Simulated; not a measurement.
# The network of 80GeO₂–20K₂O (mol %) glass

An 80GeO₂–20K₂O (mol %) glass at 3.33 g/cm³. 105 atoms were melted at 4000 K with the pair potential of Pedone and co-workers (2006) and cooled to 300 K at 10 K/ps. After that the atoms were relaxed with PBE in the fixed cell. At this density PBE finds a pressure of −1.6 GPa: the cell would rather shrink.

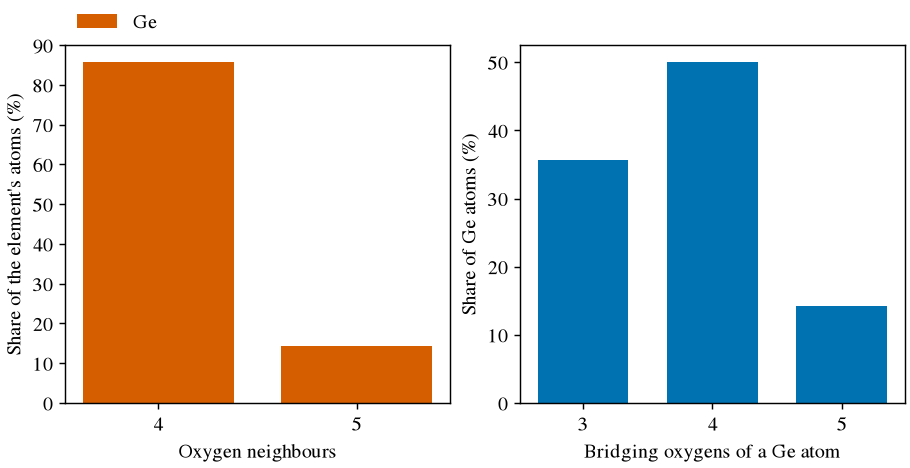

Of the 28 Ge atoms 24 have four oxygen neighbours and 4 have five. Bonds to K aren't counted here. An oxygen bridges where it is bound to two or more Ge atoms: 53 of the 63 oxygens do, 10 hang on one such atom. On average a Ge atom has 3.79 bridging oxygens. Neighbouring units (each a Ge atom with its oxygens) share one corner each, never an edge.

Unless a measurement is named, the values are calculated.

Run time: 7.1 min on 4 threads of Arm Neoverse V1, shared host (relaxation of atoms, PBE, K2Ge4O9, 105 atoms, k-mesh 1×1×1, cutoff 420 eV).
